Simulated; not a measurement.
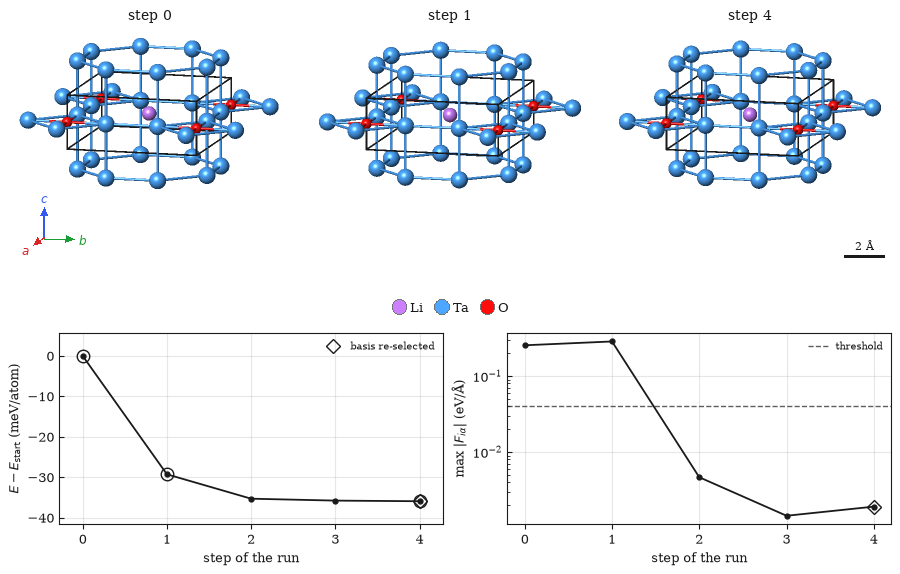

Frames of a relaxation of crystalline LiTa₄O (a generated structure, set up in P4/mmm) (coarse preliminary run), marked on the history of the run. A ball-and-stick model of the cell of the calculation, seen slightly off an axis.

All numbers below come from an electronic-structure code, DFT PBE, scalar-relativistic, plane waves, PAW. Settings: plane-wave cutoff 420 eV; k-point mesh 4 × 4 × 6; occupations gaussian; smearing width 0.1 eV; no spin polarisation; cell and atoms relaxed; force threshold 0.04 eV/Å; at most 70 steps.

### What happens along the run?

The largest moves relative to the cell, 0.024 Å, are those of Ta atoms. Li and O stay in place. Cell: a = b 6.756 → 6.875 Å (+1.8 %), c 2.774 → 2.682 Å (−3.3 %). Volume +0.1 %. Among the contacts that change: Ta–Ta 2.697 → 2.793 Å, Ta–Ta 2.774 → 2.682 Å, Ta–Ta 2.870 → 2.886 Å, O–Ta 2.030 → 2.041 Å. The space group stays P4/mmm (No. 123). After 3 accepted moves (4 points after the start) the energy has fallen by 35.9 meV per atom. The largest force component goes from 0.25 to 0.0019 eV/Å. The pressure goes from −0.77 to 0.00 GPa. The SCF was repeated once at an unchanged geometry on a basis and grid sized afresh for the cell, which shifted the energy by 0.2 meV per atom at most. Energy changes below include the shifts from bases selected anew. From step 0 to 1: Ta atoms move most (0.03 Å), volume −1.3 %, energy −29.2 meV per atom. From step 1 to 4: volume +1.5 %, energy −6.7 meV per atom.

Limits of the set-up: the k-point mesh may be coarse for a cell with partly filled bands.

The PBE cell relaxation behind this (6 atoms in its input) took 35 s of wall time on one thread of Arm Neoverse V2, with a peak memory of 0.42 GiB. Launch command: `dft run input.yaml --threads 1 --pin off --max-ram 2560MiB --backend cpu --events-out ev --progress --plain --runs-dir out`. The host was shared, so the time is rough. The program was a development build.
